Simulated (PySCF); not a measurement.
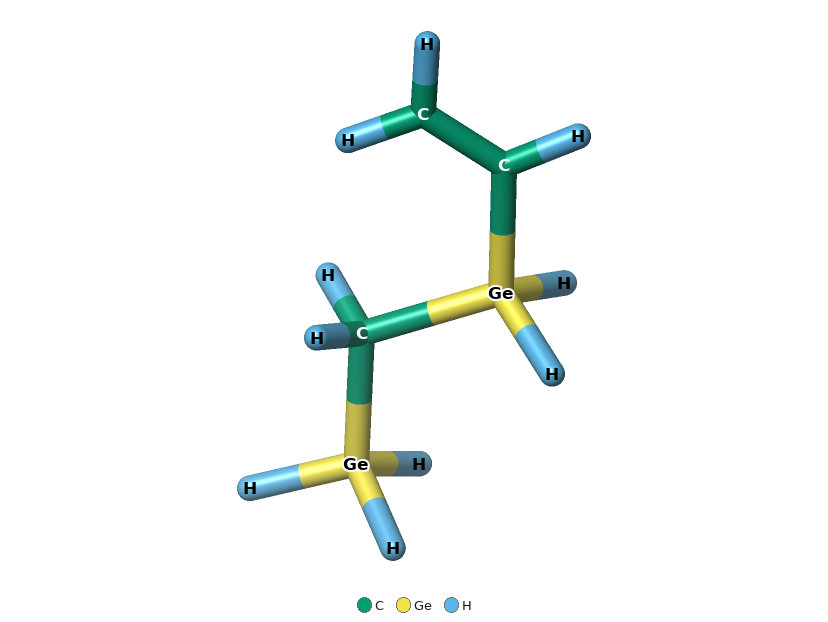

Computed geometry: GFN2-xTB optimisation. No frequency run is at hand to confirm it as a minimum. Properties computed with PBE0/def2-SVPD, gas phase (PySCF 2.14.0). Excitations: vertical, linear response.

**Estimate the HOMO energy (Kohn–Sham orbital).**

−7.92 eV.

**What is the dipole moment?**

1.03 D.

**Estimate the lowest vertical singlet excitation.**

6.51 eV.

**What is the mean static polarisability?**

98.3 bohr³.

The geometry is semi-empirical. Around Ge such bond lengths and angles can be off by a tenth of an ångström or more and by several degrees, and values that hang on the shape move with them.

The TDDFT PBE0/def2-SVPD run behind this (15 atoms in its input) needed 39 s of wall time on one thread of Intel Xeon Platinum 8488C, with a peak memory of 0.85 GiB. The host was shared with other jobs.
